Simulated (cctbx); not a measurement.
# Structure factors of CO₂: free atoms against the crystal

CO₂, tetragonal, space group P4₂/mnm (No. 136); a = 5.154 Å and c = 2.144 Å. Static structure factors of the conventional cell, from a PBE density from GPAW (a 550 eV cutoff and 4 × 4 × 9 k-points), are set against those of free spherical atoms at the same places. The geometry is the one relaxed with PBE. The right panel gives the relative changes of the structure factors for X-rays and for electrons, without the weakest reflections.

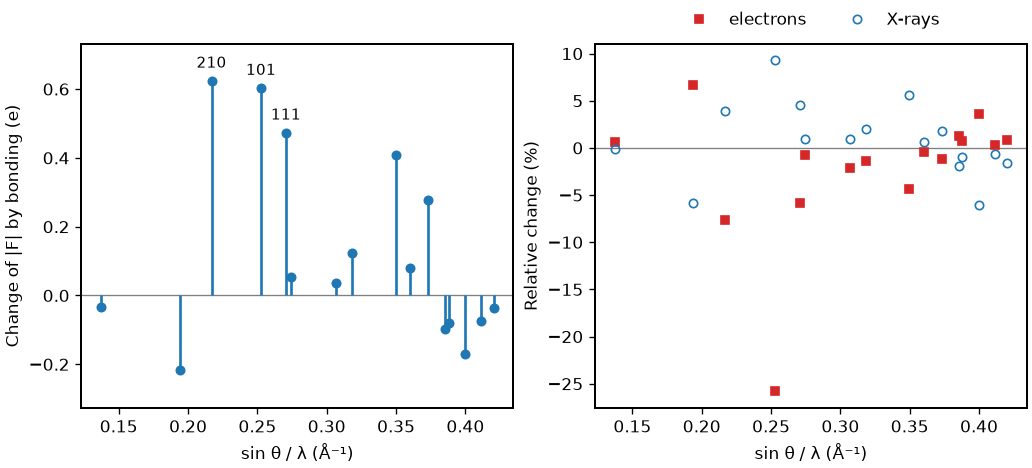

Among the reflections shown the largest change is on 210: |F| goes from 15.93 to 16.55 e, a change of +3.9 %. Electrons feel the nuclei and the electrons together, and at low angles the two nearly cancel, so the same change of density weighs more: for electrons the structure factor of 101 changes by −25.8 %, for X-rays by 9.3 %.

Whether CO₂ takes this structure at room conditions isn't tested here.

Unless a measurement is named, the values are calculated.

Wall times in the study that this comes from, which may hold more runs than are used here (CO2), on shared hosts:

| program | run | level | atoms | k-mesh | cutoff | hardware | wall time |
| --- | --- | --- | --- | --- | --- | --- | --- |
| GPAW | SCF and density | PBE | 6 | 9×4×4 | 550 eV | 4 MPI ranks of Arm Neoverse N1 | 15 s |
| cctbx | structure factors | – | – | – | – | 1 thread of Arm Neoverse N1 | 0.48 s |

Each time is that of one step. Some steps read the files of earlier runs, which need not all be listed here.
